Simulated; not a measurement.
# Pb(100) slab, 5 layers: phonon inputs changed

Wanted: the effect of changed and faulty phonon settings on Pb(100) slab, 5 layers.

Method: DFT PBEsol, scalar-relativistic, plane waves, PAW; PAW set soft_1.

### 1. Starting point

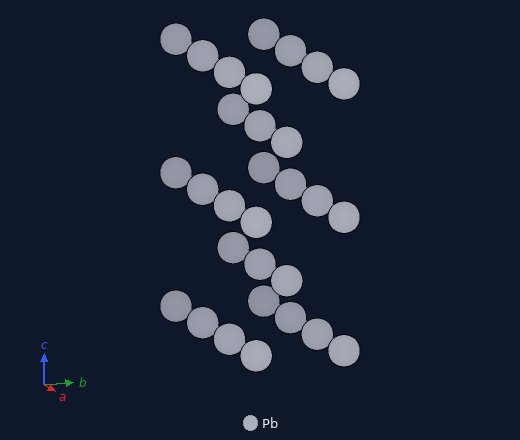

The cell as given, slightly off an axis (lead light grey). 3×1×1 cells are drawn. Some periodic images of atoms are drawn too.

The cell holds 5 atoms: 5 Pb. Its edges and angles: a = 3.394 Å, b = 3.394 Å, c = 43.600 Å, α = 90.0°, β = 90.0°, γ = 90.0°. It derives from Pb. Vacuum lies along c.

### 2. Modes at Γ

The cell comes from relaxations at this level that are not shown. The zone centre comes first: it holds the modes that light can see, as far as symmetry allows. No field response is asked, since the mesh shows no gap.

File input.yaml:

```yaml
crystal:
  lattice:
    - [2.4000392175, 2.4000392175, 0.0]
    - [-2.4000392175, 2.4000392175, 0.0]
    - [0.0, 0.0, 43.5999812]
  atoms:
    - { symbol: Pb, position: [0.0, 0.0, 0.1473828594] }
    - { symbol: Pb, position: [0.5, 0.5, 0.2028571519] }
    - { symbol: Pb, position: [0.0, 0.0, 0.2626147921] }
    - { symbol: Pb, position: [0.5, 0.5, 0.3223724324] }
    - { symbol: Pb, position: [0.0, 0.0, 0.3778467249] }
  periodic: [true, true, false]
kpoints:
  mp_grid: { grid: [12, 12, 1] }
hamiltonian:
  xc: pbesol
  pseudopotentials: { kind: paw, paw: { folder: soft_1 }, xc_functional: pbe }
scf:
  occupations: { method: methfessel_paxton, width: 0.2 }
output:
  eigenvalues: true
phonons:
  method: dfpt
```

Started as:

```
$ dft run input.yaml --threads 4 --pin off --max-ram 16384MiB --backend cpu --events-out ev --progress --plain --runs-dir out
```

Numbers of over 12 decimals in the logs are rounded to 6 here.

Output:

```text
Warning: crystal.symmetry: narrowed to the stabiliser of the run's FFT grids — unitary ops 16 → 8. A phonons.method: dfpt run fills in the rows of the dynamical matrix that it does not solve by its symmetry operations, which is exact only for operations that map its FFT grids onto themselves: filled in by any other, the frequencies could depend on the order in which like atoms are typed, or, by more than the grids' own error, on where the crystal sits among the grids' points. Excluded: 8 operations. The run can therefore solve more perturbations, solve them on more k-points, or both, and cost more. [rest of the remark cut]
Engine: dft, aarch64-unknown-linux-gnu
Pseudopotentials: kind: paw
Pseudopotential: Pb, paw, valence charge 14, recommended cutoff 420 eV (normal), soft_1/Pb.paw
Functional definition: PBEsol
  exchange = pbesol_x
  correlation = pbesol_c
Crystal: 5 atoms, lattice volume = 502.288 Å³
Basis set: ecut = 420 eV, 9821 PW (Γ), exchange–correlation on 48×48×600 points (8 copies of the dense FFT grid, shifted against one another)
Bands: 42, of which v1, the nominal top of the filled ones, is band 35 counted from 1 (34 counted from 0)
Symmetry: 16 space group operations
k-points: 43 of 144 (irreducible under 2 space group operations, time reversal used)
Non-local potential: Pb, projectors of the file, l = 0: 2, l = 1: 2, l = 2: 2, l = 3: 1
PAW form: soft (Blöchl's): semilocal exchange-correlation on the pseudo side does not see the compensation charge
PAW frozen core: Pb, regenerated for the run's functional, and the local potential with it (the file was generated under x = pbe(κ = 0.804, μ = 0.219515), c = pbe(β = 0.066725))
PAW one-centre angular grid: Pb, 590 points (default); XC on 64 Gauss nodes
Initial density: superposition of atomic densities (neutral atoms: chi_scale 0, normalization atom)
Initial wavefunctions: pseudopotential atomic-orbital guess
Functional: x = pbesol(κ = 0.804, μ = 0.123457), c = pbesol(β = 0.046)
iter 1 solved again at ethr=1.33e-3 eV; its pass at ethr=3.10e-3 eV (dr2=9.31e-1 eV) is discarded
SCF iter   1: F=—  HF=-58785.385981 eV  |F-HF|=—  |Δ(HF+E_count)|=         —  Δρ=5.72e-3  dr2=1.01e0  ethr=1.33e-3  ⟨swp⟩=1.3  Hψ=29398  notcnv=0  defer=2
automatic band count: the SCF goes on with 49 bands, as 42 were too few: they end inside the smearing window of the response
preconditioner: auto → LDOS  [metal: Δε(μ)=0.054 eV  Ē_g=17.446 eV  σ=0.200 eV  W_gap=0.23  n_scr=62 (ndim 8)  ℏωp=13.9 eV  f_vac=0.665  D(μ)=2.41/eV (n_scr^D=12)  β→1.0]
SCF iter   2: F=—  HF=-58785.221640 eV  |F-HF|=—  |Δ(HF+E_count)|=   1.64e-1  S|Δr|=    0.00e0  Δρ=3.86e-3  dr2=9.96e-2  ethr=1.33e-3  ⟨swp⟩=3.7  Hψ=5761  notcnv=0  defer=83
SCF iter   3: F=—  HF=-58785.204265 eV  |F-HF|=—  |Δ(HF+E_count)|=   1.74e-2  S|Δr|=    0.00e0  Δρ=1.16e-3  dr2=1.37e-2  ethr=1.42e-4  ⟨swp⟩=3.2  Hψ=4956  notcnv=0  defer=142
SCF iter   4: F=—  HF=-58785.200191 eV  |F-HF|=—  |Δ(HF+E_count)|=   4.07e-3  S|Δr|=    0.00e0  Δρ=2.13e-4  dr2=6.27e-4  ethr=1.96e-5  ⟨swp⟩=3.0  Hψ=3976  notcnv=0  defer=142
SCF iter   5: F=—  HF=-58785.200112 eV  |F-HF|=—  |Δ(HF+E_count)|=   7.87e-5  S|Δr|=    0.00e0  Δρ=6.30e-5  dr2=5.93e-5  ethr=8.95e-7  ⟨swp⟩=3.0  Hψ=4400  notcnv=0  defer=142
SCF iter   6: F=—  HF=-58785.200106 eV  |F-HF|=—  |Δ(HF+E_count)|=   6.20e-6  S|Δr|=    0.00e0  Δρ=1.72e-5  dr2=1.64e-6  ethr=8.47e-8  ⟨swp⟩=3.3  Hψ=4282  notcnv=0  defer=142
SCF iter   7: F=—  HF=-58785.200087 eV  |F-HF|=—  |Δ(HF+E_count)|=   1.90e-5  S|Δr|=    0.00e0  Δρ=5.03e-6  dr2=1.94e-7  ethr=2.34e-9  ⟨swp⟩=3.2  Hψ=4889  notcnv=0  defer=198
SCF iter   8: F=—  HF=-58785.200087 eV  |F-HF|=—  |Δ(HF+E_count)|=   5.85e-8  S|Δr|=    0.00e0  Δρ=1.44e-6  dr2=2.14e-8  ethr=2.77e-10  ⟨swp⟩=3.1  Hψ=4346  notcnv=0  defer=199
SCF iter   9: F=—  HF=-58785.200087 eV  |F-HF|=—  |Δ(HF+E_count)|=   7.97e-9  S|Δr|=    0.00e0  Δρ=3.48e-7  dr2=3.72e-10  ethr=3.06e-11  ⟨swp⟩=3.4  Hψ=4403  notcnv=0  defer=199
SCF iter  10: F=—  HF=-58785.200087 eV  |F-HF|=—  |Δ(HF+E_count)|=   6.06e-9  S|Δr|=    0.00e0  Δρ=4.49e-8  dr2=1.09e-11  ethr=1.00e-12  ⟨swp⟩=3.3  Hψ=4186  notcnv=0  defer=199
SCF iter  11: F=-58785.200087 eV  HF=-58785.200087 eV  |F-HF|=1.38e-10  |Δ(HF+E_count)|=  9.02e-10  S|Δr|=    0.00e0  Δρ=1.09e-8  dr2=4.92e-13  ethr=1.00e-12  ⟨swp⟩=23.9  Hψ=18438  notcnv=0
SCF 1 converged in 11 iterations: F = -58785.200087 eV  dr2 = 4.92e-13
  greatest PAW one-centre occupation: 0.978 electrons in one spin orbital (limit 2), on the Pb atom at site 2 (counted from 0), in its partial waves of l = 2
DFPT response loops at Γ: preconditioner auto → none (partly filled bands, converged f_vac=0.672); β = 0.50; Broyden in place of MSR1
SCF converged after 11 iterations
Stability not checked: this state was not tested for a lower state beside it, because cold or Methfessel-Paxton smearing, or corrected tetrahedra, fill the levels in a way that the test cannot read (fill_not_monotonic; see scf.lower_state_search)
Free energy (F): -58785.200087 eV
Harris-Foulkes:  -58785.200087 eV  (|F-HF|=1.38e-10)
Internal energy: -58785.204772 eV  (E = F + TS)
E sigma→0 (E₀):  -58785.201258 eV
Entropy (-TS):   0.004685 eV (0.937 meV/atom)
Fermi energy:    -3.752177 eV
--- Per-component energies (eV) ---
  E_band       = -1217.182848
  E_kinetic    = 1467.578693
  E_local      = -264120.419130  (includes V_loc(G=0)·N_el)
  E_nonlocal   = 1536.425477
  E_hartree    = 130971.372191
  E_xc         = -1020.788301
  E_vxc        = -690.378196  (∫ρ·V_xc dr)
  E_paw        = -51215.083682  (= ΣΔE_a)
  E_vpaw       = -1353.133967  (= ΣTr[D̂ρ^β])
  E_aug_tail   = -0.000041  (compensation charges beyond the density's cutoff)
  E_ewald      = 123595.399170
  E_core_change = 0.310851  (= ΣΔE_core)
  E_smearing   = 0.004685  (= −TS)
  E_closure    = 0.000000  (closes the sum)
  Σ components = -58785.200087   (vs F -58785.200087, Δ=0.00e0)
--- Band table (eV; the first three rows and the last of 43) ---
  k-point 0: bands = [... 31 lower, -5.2331, -3.0691, -1.0867 (-1.0870°), -1.0433 (-1.0433°), -1.0433 (-1.0433°), -0.4798 (-0.4798°), -0.4798 (-0.4798°), -0.2299 (-0.2515°), ... 10 higher]
  k-point 1: bands = [... 31 lower, -5.1941, -3.2357, -1.9620, -1.4052 (-1.4052°), -1.2080 (-1.2080°), -0.9308 (-0.9308°), -0.3729 (-0.3729°), -0.1947 (-0.2059°), ... 10 higher]
  k-point 2: bands = [... 31 lower, -5.2145, -4.0965, -3.4070, -2.6921, -1.8679, -1.1287 (-1.1287°), -0.5988 (-0.5988°), -0.2347 (-0.2378°), ... 10 higher]
  k-point 42: bands = [... 31 lower, -6.8746, -6.3139, -6.3139, -5.1528, -5.1528, -3.6798, -3.6798, -3.0830, ... 10 higher]
  ° read free of the cell's end (the report's vacuum.weakly_bound_levels)
--- Phonons (Γ-DFPT): 10 representative perturbations + reference, on 43 of 144 k-points (Σ response iterations 35) ---
  ASR residual: 2.121e-4 → 0.000e0 eV/Å²; symmetrization residual: 2.686e-5 eV/Å²
  The last average, over the group as it would stand without the narrowing to the FFT grids, took up to 9.810e-6 eV/Å² of the zone centre's force constants
  ASR residual per site (eV/Å²): 2.12e-4 1.96e-4 1.77e-4 1.71e-4 1.91e-4
  Γ frequencies (cm⁻¹): 0.00 0.00 0.00 15.45 15.45 29.65 34.25 34.25 40.21 40.21 42.30 42.30 56.44 82.66 86.39
  non-analytic LO–TO correction: not included (Born effective charges unavailable; polar crystals: no LO–TO splitting at Γ)
```

Elapsed: 4 min, on 4 threads of Arm Neoverse V2, shared host; peak memory 3.1 GiB; 16 min of CPU time.

This step gave:

```
gap on the k-mesh                                       : 0 eV
sum-rule residual before enforcement                    : 2.12e-4 eV/Å²
point group                                             : 4/mmm
area per atom                                           : 2.304 Å²
highest optical mode at the zone centre (no LO-TO term) : 86.39 cm⁻¹
lowest optical zone-centre mode                         : 15.45 cm⁻¹
```

Patterns of degenerate modes are one choice out of their space. Modes at Γ:

```tsv
mode	frequency (cm⁻¹)	symmetry
1	0.0	acoustic
2	0.0	acoustic
3	0.0	acoustic
4	15.4	Eg
5	15.4	Eg
6	29.6	A1g
7	34.2	Eu
8	34.2	Eu
9	40.2	Eu
10	40.2	Eu
11	42.3	Eg
12	42.3	Eg
13	56.4	A2u
14	82.7	A2u
15	86.4	A1g
```

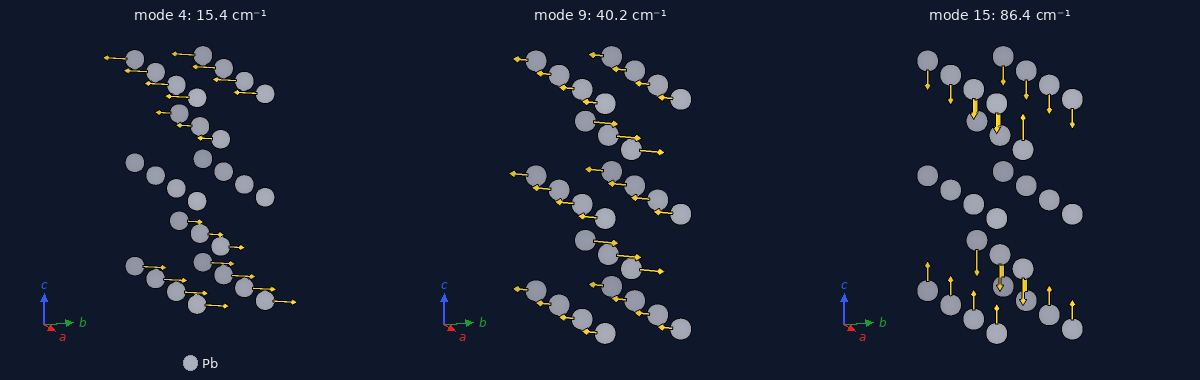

Displacement patterns of modes 4, 9 and 15 at Γ; arrows are exaggerated. 3×1×1 cells are drawn. Some periodic images of atoms are drawn too.

Before it was imposed, the acoustic sum rule was missed by 2.1e-4 eV/Å². Small misses are needed for a sound result but don't prove that mesh and cutoff are converged. The lowest optical mode is real, 15.4 cm⁻¹.

### 3. The dispersion

Stability and thermal properties need the whole zone. Linear response on a 2×2×1 q mesh gives force constants as far as a supercell of that size would.

input.yaml, as its differences from that of step 2:

```diff
@@ -23 +23,6 @@
   method: dfpt
+  qmesh: [2, 2, 1]
+  temperatures: { t_max: 1000, t_step: 50 }
+  qpath:
+    path: [[0.0, 0.0, 0.0], [0.0, 0.5, 0.0], [0.5, 0.5, 0.0], [0.0, 0.0, 0.0]]
+    npoints: 10
```

Output:

```text
[...]
Crystal: 5 atoms, lattice volume = 502.288 Å³
Basis set: ecut = 420 eV, 9821 PW (Γ), exchange–correlation on 48×48×600 points (8 copies of the dense FFT grid, shifted against one another)
Bands: 42, of which v1, the nominal top of the filled ones, is band 35 counted from 1 (34 counted from 0)
Symmetry: 16 space group operations
k-points: 28 of 144 (irreducible under 8 space group operations)
[...]
SCF iter  11: F=-58785.200087 eV  HF=-58785.200087 eV  |F-HF|=1.02e-10  |Δ(HF+E_count)|=   1.27e-9  S|Δr|=    0.00e0  Δρ=1.24e-8  dr2=6.48e-13  ethr=1.00e-12  ⟨swp⟩=23.9  Hψ=12153  notcnv=0
SCF 1 converged in 11 iterations: F = -58785.200087 eV  dr2 = 6.48e-13
[...]
phonons: the bands overlap, so this run is a metal and interpolates without the dipole-dipole term. If the crystal is really an insulator or semiconductor, its LO-TO splitting is missing
NSCF: frozen V_eff on 28 k-points
[...]
DFPT response loops at q = (0, 0, 0) (fractional): preconditioner auto → none (partly filled bands, converged f_vac=0.672); β = 0.50; Broyden in place of MSR1
[...]
SCF converged after 11 iterations
[...]
Free energy (F): -58785.200087 eV
[...]
Internal energy: -58785.204772 eV  (E = F + TS)
E sigma→0 (E₀):  -58785.201258 eV
Entropy (-TS):   0.004685 eV (0.937 meV/atom)
Fermi energy:    -3.752177 eV
[...]
--- Band table (eV; the first three rows and the last of 28) ---
  k-point 0: bands = [... 31 lower, -5.2331, -3.0691, -1.0867 (-1.0870°), -1.0433 (-1.0433°), -1.0433 (-1.0433°), -0.4798 (-0.4798°), -0.4798 (-0.4798°), -0.2299 (-0.2515°), ... 10 higher]
  k-point 1: bands = [... 31 lower, -5.1941, -3.2357, -1.9620, -1.4052 (-1.4052°), -1.2080 (-1.2080°), -0.9308 (-0.9308°), -0.3729 (-0.3729°), -0.1947 (-0.2059°), ... 10 higher]
  k-point 2: bands = [... 31 lower, -5.2145, -4.0965, -3.4070, -2.6921, -1.8679, -1.1287 (-1.1287°), -0.5988 (-0.5988°), -0.2347 (-0.2378°), ... 10 higher]
  k-point 27: bands = [... 31 lower, -6.8746, -6.3139, -6.3139, -5.1528, -5.1528, -3.6798, -3.6798, -3.0830, ... 10 higher]
  ° read free of the cell's end (the report's vacuum.weakly_bound_levels)
--- Phonons (Γ-DFPT): 10 representative perturbations + reference (Σ response iterations 35) ---
  ASR residual: 1.824e-4 → 0.000e0 eV/Å²; symmetrization residual: 2.359e-5 eV/Å²
[...]
ASR residual per site (eV/Å²): 1.65e-4 1.57e-4 1.46e-4 1.46e-4 1.82e-4
[...]
--- Phonons (arbitrary-q DFPT): 3 irreducible q on the 2×2×1 mesh ---
  q = [0.0000, 0.0000, 0.0000] (star 1, of the zone-centre solve; hermiticity 1.36e-5, symmetrization 7.10e-12, taken by the last average 4.52e-6): -0.00 -0.00 0.00 15.45 15.45 29.65 34.25 34.25 40.21 40.21 42.30 42.30 56.44 82.66 86.39
  q = [0.0000, -0.5000, 0.0000] (star 2, 10 solved perturbations in 615 linear systems a pass and spin channel, the states on 74 of 144 k-point pairs; hermiticity 4.12e-5, symmetrization 4.09e-8, taken by the last average 6.46e-5): 22.36 26.76 29.97 31.77 32.72 41.75 42.90 43.26 45.99 51.58 69.37 72.10 78.15 89.34 90.00
[...]
sum rule: each row above includes the acoustic sum rule's correction from the zone centre's row sums; it moved no ω² by more than (0.49 cm⁻¹)²
  mesh force constants: q→R imaginary residual 1.04e-17; ASR residual 1.824e-4 → 0.000e0 eV/Å²; symmetrization residual 4.441e-16 eV/Å²
  interpolated dispersion: 31 rows × 15 modes
  density of states and harmonic sums: on the 18×18×1 q-mesh, interpolated from the force constants of a 2×2×1 supercell (no non-analytic term)
  largest difference from the sums on the solved wave vectors: F 1.74e-1 eV, S 2.38e-4 and C_V 6.38e-5 eV/K
  zero-point energy: 0.048211 eV/cell   skipped modes (ω ≤ 0): 3   left out of the sums: 6.17e-4 of the cell's modes: C_V's classical limit lies that fraction below 3 k_B per atom; for a crystal, a wire or a layer, F and S can be off by more, and a phonons.interpolated_qmesh denser along its periods is the remedy for the sampling
```

Run time: 13 min. Hardware: 4 threads; peak memory 4.3 GiB; 52 min of CPU time.

This step gave:

```
sum-rule residual before enforcement                    : 1.82e-4 eV/Å²
lowest frequency on the path                            : 0 cm⁻¹
highest frequency on the path or at a solved wavevector : 90 cm⁻¹
mean frequency                                          : 51.9 cm⁻¹
lowest mode on the q mesh (acoustic modes at Γ apart)   : 15.45 cm⁻¹
zero-point energy per atom                              : 9.64 meV
heat capacity at 300 K                                  : 24.78 J/(mol atoms K)
vibrational entropy at 300 K                            : 61.62 J/(mol atoms K)
```

Frequencies (cm⁻¹) solved at each irreducible wavevector; negative means imaginary. Frequencies by wavevector, by row:

```tsv
q in reciprocal lattice units	star	mode 1	mode 2	mode 3	mode 4	mode 13	mode 14	mode 15
0 0 0	1	0	0	0	15.4	56.4	82.7	86.4
0 -0.5 0	2	22.4	26.8	30	31.8	78.2	89.3	90
-0.5 -0.5 0	1	40.8	54.3	55.7	56.5	79.7	79.7	79.7
```

Symmetry leaves 3 wavevectors to solve. The lowest mode among them, the acoustic zeros apart, lies at Γ and is real, 15.4 cm⁻¹.

### 4. Test: a supercell key

The change under test: a supercell key. Against the base run the input also has no q mesh and a cap on SCF iterations.

This step: DFT PBEsol, scalar-relativistic, plane waves, PAW.

input.yaml, as its differences from that of step 3:

```diff
@@ -19,2 +19,3 @@
   occupations: { method: methfessel_paxton, width: 0.2 }
+  max_iter: 90
 output:
@@ -23,6 +24,2 @@
   method: dfpt
-  qmesh: [2, 2, 1]
-  temperatures: { t_max: 1000, t_step: 50 }
-  qpath:
-    path: [[0.0, 0.0, 0.0], [0.0, 0.5, 0.0], [0.5, 0.5, 0.0], [0.0, 0.0, 0.0]]
-    npoints: 10
+  supercell: [2, 2, 2]
```

Output:

```text
Error: invalid value for `phonons.supercell`: set with method: dfpt — a finite-displacement knob: the key is read under method: fd alone, which displaces atoms in that supercell; dfpt displaces nothing. How far the force constants reach is set under fd by supercell's repeats or qmesh's divisions, and under dfpt by the divisions of qmesh, the mesh of wave vectors that it solves, the costly one; without qmesh dfpt forms no density of states and no thermodynamic sums. Remove supercell
```

Run time: 0.02 s. Hardware: 4 threads; peak memory 0.032 GiB.

The program refused the input before any cycle.

The program's message: “Error: invalid value for `phonons.supercell`: set with method: dfpt — a finite-displacement knob: the key is read under method: fd alone, which displaces atoms in that supercell; dfpt displaces nothin …”

The fault put into the input: a supercell asked of linear response.

(Continued in part 2 of 2.)

[Logs are printed without paths, hosts, clocks, repeated set-up lines and the standing remarks that a program may print on its own settings, such as how far it seeks lower states.]

[Hosts, paths, dates, database ids (printed as entryN), source tags and the programs' standing remarks are cut or masked in the printed files.]
